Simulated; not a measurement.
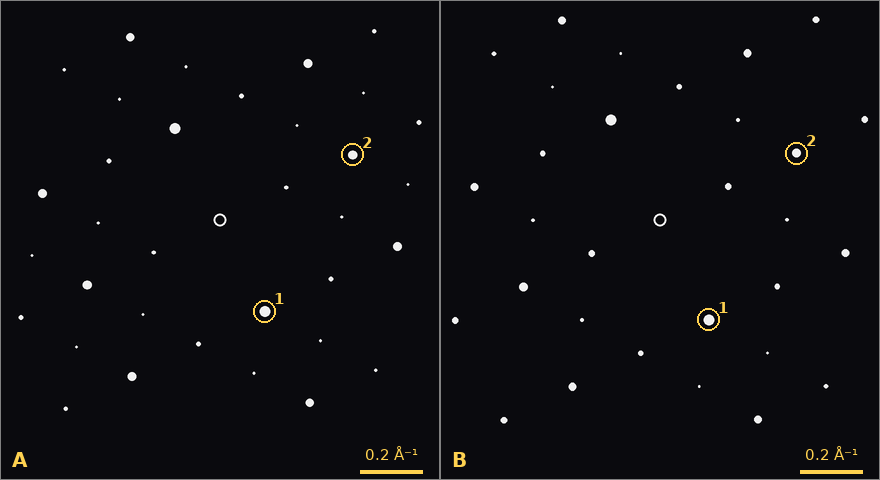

Kinematic electron diffraction patterns (200 kV, B = 0.5 Å², same scale) along [001] of the run's own cell, for the start and the end of one relaxation of Cd2H3 with the program, DFT PBE, scalar-relativistic, plane waves, PAW. k mesh 12×12×12. The start is a generated model structure, and the relaxation ends in the nearest stationary point of its symmetry, not necessarily the ground state. Spot 1 is -1 1 0 and spot 2 is -2 -2 0 in both.

Start structure:

```yaml
crystal:
  lattice:
    - [2.77155, 1.60015, 5.04463]
    - [-2.77155, 1.60015, 5.04463]
    - [0.00000, -3.20031, 5.04463]
  atoms:
    - { symbol: Cd, position: [0.85218, 0.85218, 0.85218] }
    - { symbol: Cd, position: [0.64782, 0.64782, 0.64782] }
    - { symbol: Cd, position: [0.14782, 0.14782, 0.14782] }
    - { symbol: Cd, position: [0.35218, 0.35218, 0.35218] }
    - { symbol: H, position: [0.05625, 0.44375, 0.75000] }
    - { symbol: H, position: [0.75000, 0.05625, 0.44375] }
    - { symbol: H, position: [0.44375, 0.75000, 0.05625] }
    - { symbol: H, position: [0.94375, 0.55625, 0.25000] }
    - { symbol: H, position: [0.25000, 0.94375, 0.55625] }
    - { symbol: H, position: [0.55625, 0.25000, 0.94375] }
```

Question: Which pattern belongs to the start structure, and which to the relaxed one?

Answer: B is the start: its cell gives d(1) = 2.772 Å, d(2) = 2.027 Å and an angle of 90.0°. A is the relaxed structure, with d(1) = 3.029 Å (+9.3 %), d(2) = 2.086 Å (+2.9 %) and 90.0°.

Question: Name reflections whose intensity changes strongly on relaxation.

Answer: 1 1 0 goes from 14 to 0.84 % of the strongest spot.

Question: Summarise the relaxation behind the change.

Answer: The volume changed by +8.7 % to 14.59 Å³ an atom; with the mean shift removed, the atoms moved by up to 0.88 Å relative to the cell; the space group stayed R-3c (No. 167); the free energy fell by 55 meV an atom. Relaxed cell: a = 5.771 Å, b = 5.771 Å, c = 5.771 Å, α = 63.32°, β = 63.32°, γ = 63.32°.

Run time: the PBE cell relaxation behind this (10 atoms in its input) took 7.6 min on one thread of Intel Xeon 6975P-C (Granite Rapids), with a peak memory of 1.1 GiB. Launch command: `dft run input.yaml --threads 1 --pin off --max-ram 2560MiB --backend cpu --events-out ev --progress --plain --runs-dir out`. The host was shared, and the program was a development build.
